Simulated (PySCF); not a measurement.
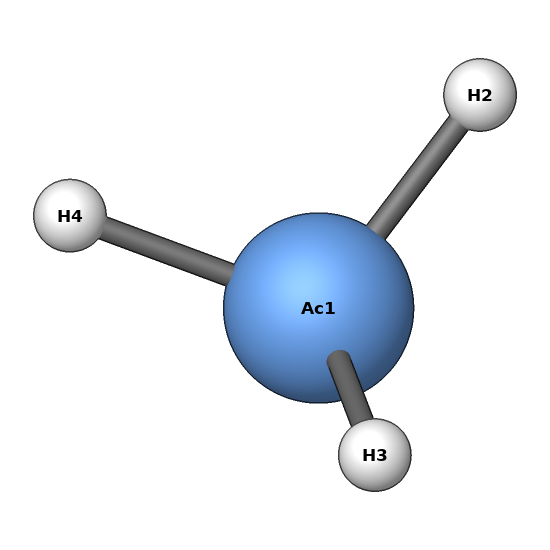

The questions are on atomic polar tensor charges. Charge 0, singlet. The computed structure is the end point of a PBE0/RSC97/def2-TZVP with core potentials optimisation. Level of theory: RKS-based PBE0, Ac Stuttgart RSC 1997 with ECP60, H def2-TZVP; scalar-relativistic core potentials; density fitting (PySCF 2.14.0).

List the atomic polar tensor charges.

| atom | value (e) |
| --- | --- |
| Ac1 | 1.63 |
| H2 | −0.54 |
| H3 | −0.54 |
| H4 | −0.54 |

The search tried a few shapes and spins; others may lie lower.

Run time: the PySCF run behind this (4 atoms in its input) needed 21 s on 4 threads (processor not recorded).
